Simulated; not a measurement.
**NaCd: what a guessed cell relaxes into**

Aim: relax a trial structure of NaCd and see where it ends.

Computed with an electronic-structure code (DFT PBE, scalar-relativistic, plane waves, PAW, unless a step's input says otherwise).

1 further run of the same task is left out (it didn't finish).

## (1) The starting structure

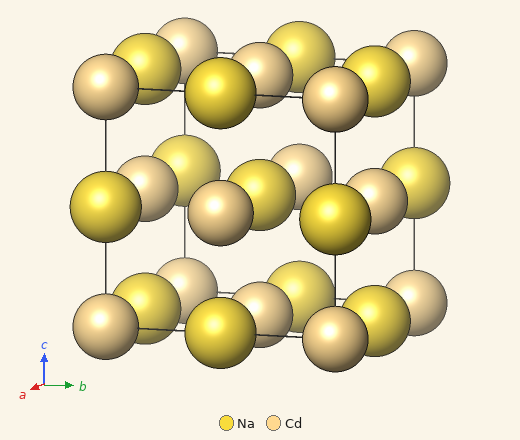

Start, viewed slightly off an axis; sodium yellow, cadmium orange. Atoms on the faces are drawn again on the opposite ones. The cell drawn here is the conventional one.

As a file:

```xyz
2
Lattice="0.0000 2.8514 2.8514 2.8514 0.0000 2.8514 2.8514 2.8514 0.0000" Properties=species:S:1:pos:R:3 pbc="T T T"
Na    2.8514    2.8514    2.8514
Cd    0.0000    0.0000    0.0000
```

A structure generator made this guess: random cell by space group and Wyckoff sites (Fm-3m, No. 225). The dimensions are guesses.

## (2) Probe: one point on a coarse mesh

File input.yaml:

```yaml
crystal:
  lattice:
    - [0.0, 2.8513975, 2.8513975]
    - [2.8513975, 0.0, 2.8513975]
    - [2.8513975, 2.8513975, 0.0]
  atoms:
    - { symbol: Na, position: [0.5, 0.5, 0.5] }
    - { symbol: Cd, position: [0.0, 0.0, 0.0] }
basis:
  ecutwfc: 420
kpoints:
  mp_grid: { grid: [6, 6, 6] }
hamiltonian:
  xc: pbe
scf:
  occupations: { method: gaussian, width: 0.1 }
  lower_state_search: "off"
output:
  forces: true
  stress: true
  eigenvalues: true
```

Launch:

```console
$ dft run input.yaml --threads 1 --pin off --max-ram 2048MiB --backend cpu --events-out ev --progress --plain --runs-dir out
```

The program printed, shortened:

```text
Warning: RAYON_NUM_THREADS=1 ignored (pool sized by the plan → 1); use --threads N
[...]
Pseudopotentials: kind: paw
Pseudopotential: Na, paw, valence charge 9, recommended cutoff 420 eV (normal), Na.paw
Pseudopotential: Cd, paw, valence charge 20, recommended cutoff 420 eV (normal), Cd.paw
Functional definition: PBE
[...]
Crystal: 2 atoms, lattice volume = 46.366 Å³
Basis set: ecut = 420 eV, 893 PW (Γ), exchange–correlation on 54×54×54 points (8 copies of the dense FFT grid, shifted against one another)
Bands: 19, of which v1, the nominal top of the filled ones, is band 15 counted from 1 (14 counted from 0)
Symmetry: 48 space group operations
Space group: Fm-3m (ITA 225), of the structure as read, at distance tolerance 3.6e-5 Å
[...]
SCF converged after 6 iterations
Free energy (F): -9740.320066 eV
[...]
E sigma→0 (E₀):  -9740.315316 eV
Entropy (-TS):   -0.009500 eV (-4.750 meV/atom)
Fermi energy:    8.481614 eV
[...]
--- Forces (eV/Å), atoms counted from 1 ---
  atom   1  Na     0.00000000    -0.00000000    -0.00000000
  atom   2  Cd    -0.00000000    -0.00000000     0.00000000
[...]
--- Stress (GPa, compression-positive) ---
        8.223533      -0.000000       0.000000
       -0.000000       8.223533       0.000000
        0.000000      -0.000000       8.223533
  P = ⅓ Tr σ = 8.2235 GPa (82.235 kbar)
--- Band table (eV; the first three rows and the last of 16) ---
  k-point 0: bands = ["-94.4929", "-55.5418", "-55.5418", "-55.5418", "-43.8691", "-15.8004", "-15.8004", "-15.8004", "-0.4173", "-0.4173", "-0.4173", "-0.4157", "-0.4157", "2.1263", "15.2983", "15.2983", "15.2983", "17.4281", "17.4777"]
[...]
```

It took 0.97 s on 1 thread of Arm Neoverse V1, shared host; peak memory 0.27 GiB.

The probe gives pressure 8.2 GPa, largest force 0.00 eV/Å, gap on this mesh none (metal). A guess like this is first relaxed loosely on the coarse mesh.

(Continued in part 2 of 3.)
